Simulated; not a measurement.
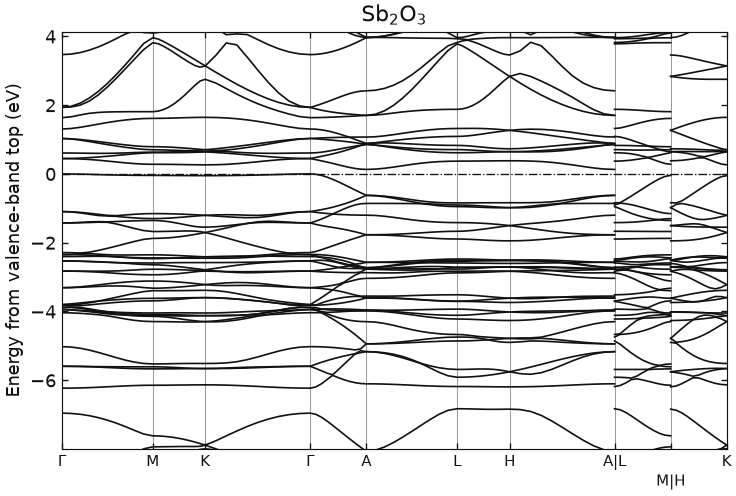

Band structure. Energies are counted from the top of the valence band.

### Which Bravais lattice do the labels of the path belong to?

A hexagonal (primitive) lattice: the path Γ–M–K–Γ–A–L–H–A|L–M|H–K runs through the special points of its Brillouin zone.

Structure: Sb₂O₃, space group P6_422, 15 atoms in the cell.

DFT PBE, scalar-relativistic, plane waves, PAW, no spin polarisation, 6×6×4 k mesh, 420 eV cutoff, Gaussian smearing of 0.01 eV.

### What does the band structure say about the gap?

The bands leave a gap. The gap along this path is 0.13 eV and indirect, from the valence-band top at Γ to the conduction-band bottom at A; the smallest direct gap is 0.32 eV, at K.

### How many bands meet at the valence-band top?

The top valence level at Γ is a single band, not degenerate (spin aside).

### What are the direct gaps at Γ, H and K?

The direct gaps are 0.45 eV at Γ, 1.22 eV at H and 0.32 eV at K.

### How much do the top valence band and the lowest conduction band disperse along the path?

The top valence band spans 0.8 eV and the lowest conduction band 0.3 eV.

The structure is an invented one, so it need not be a known or stable phase. Spin-orbit coupling is left out, which matters for Sb.

The PBE single point behind this (15 atoms in its input) needed 7.1 min (wall time) on one thread of Intel Xeon Platinum 8375C (Ice Lake), with a peak memory of 1.9 GiB. Launch command: `dft run input.yaml --threads 1 --pin off --max-ram 2560MiB --backend cpu --events-out ev --progress --plain --runs-dir out`. The host was shared, so the time is rough. The program was a development build.
